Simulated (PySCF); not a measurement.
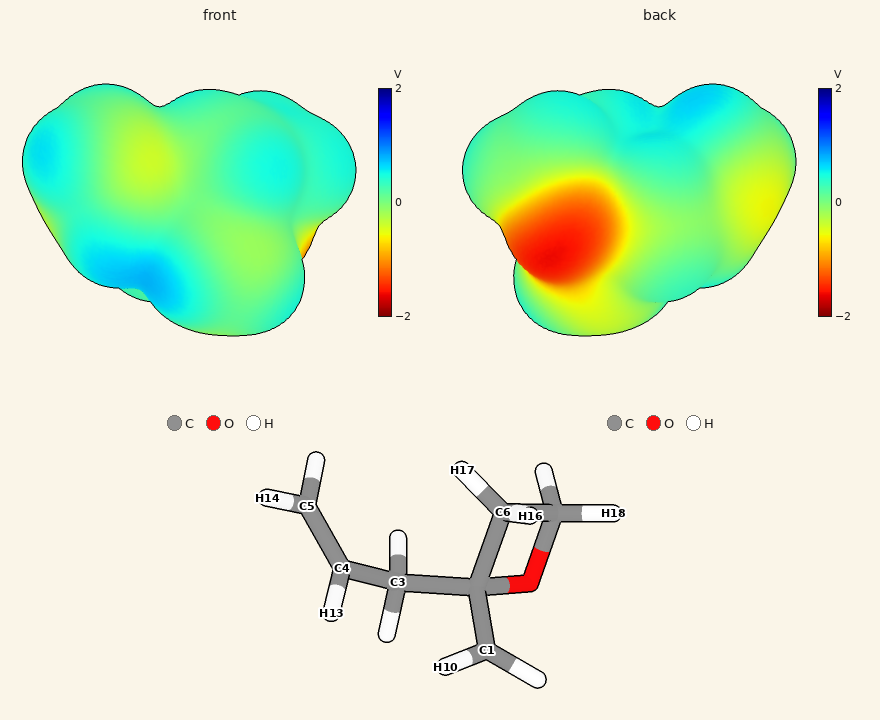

Figure 1: C7H11O (doublet). The electrostatic potential painted on the density surface at 0.001 e/bohr³, seen from the front and from behind; red is negative and blue positive. The bare structure is drawn below in the same view.

Geometry: GFN2-xTB.

Method: UKS B3LYP, pcH-1 on C H O, non-relativistic, mean-field spin-orbit, GIAO in PySCF.

```xyz
19

C    -1.0463   -1.1939   -1.2707
C    -0.6653   -0.5248   -0.0339
C     0.7883   -0.8287    0.4071
C     1.7982   -0.2765   -0.5414
C     2.5844    0.7509   -0.2739
C    -0.9893    1.0063    0.0509
C    -1.8802    0.6077    1.2235
O    -1.5879   -0.7762    1.0474
H    -2.0344   -1.5960   -1.3709
H    -0.3586   -1.2682   -2.0884
H     0.8886   -1.9134    0.4827
H     0.9261   -0.3992    1.4008
H     1.8615   -0.7658   -1.5037
H     3.2992    1.1238   -0.9876
H     2.5575    1.2561    0.6782
H    -1.5168    1.3958   -0.8150
H    -0.1344    1.6339    0.2836
H    -2.9472    0.8116    1.0991
H    -1.5534    0.9659    2.2049
```

Where is the surface potential most negative and most positive?

The most negative region (about −1.6 V) lies over O8, the most positive (about +0.7 V) over H10 and H13. O8 is a likely acceptor of a hydrogen bond.

Timing: the PySCF run behind this (19 atoms in its input) took 88 s on one thread of Arm Neoverse V1, with a peak memory of 0.96 GiB. The host was shared with other jobs.
